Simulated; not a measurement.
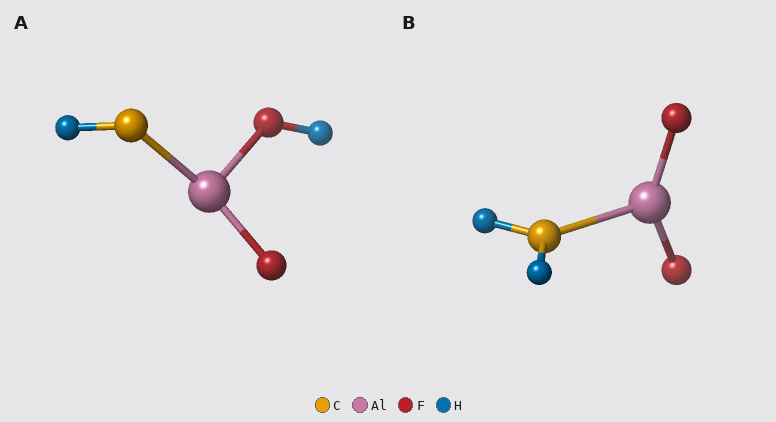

2 stationary structures of one formula. Charge +1, singlet. Geometries: PBE0-D4/def2-TZVP. Electronic energies: r2SCAN-D4/def2-TZVPP, without zero-point energy. No frequency run is at hand to confirm each as a minimum.

> Which is lowest in energy, and by how much?

B is lowest (C2v); A lies 286.8 kJ/mol above it (C1).

Give E(B) − E(A) in kJ/mol at these levels too: PBE0-D4/def2-TZVP; ωB97M-V/def2-TZVPP; B3LYP-D4/def2-TZVPP; r2SCAN-D4/def2-TZVPP; PBE-D4/def2-TZVPP; PBE0-D4/def2-TZVPP; RHF-CCSD(T) (frozen core)/def2-TZVPP.

```csv
level,E(B) − E(A) (kJ/mol)
PBE0-D4/def2-TZVP,−282.6
ωB97M-V/def2-TZVPP,−275.6
B3LYP-D4/def2-TZVPP,−280.9
r2SCAN-D4/def2-TZVPP,−286.8
PBE-D4/def2-TZVPP,−272.9
PBE0-D4/def2-TZVPP,−278.7
RHF-CCSD(T) (frozen core)/def2-TZVPP,−271.5
```

Time and hardware: 14 timed runs behind this (inputs of 6 atoms) took 1.6 to 39 s of wall time each (median 3.8 s), on 2 threads of Arm Neoverse V1. The hosts were shared, and the program was a development build.
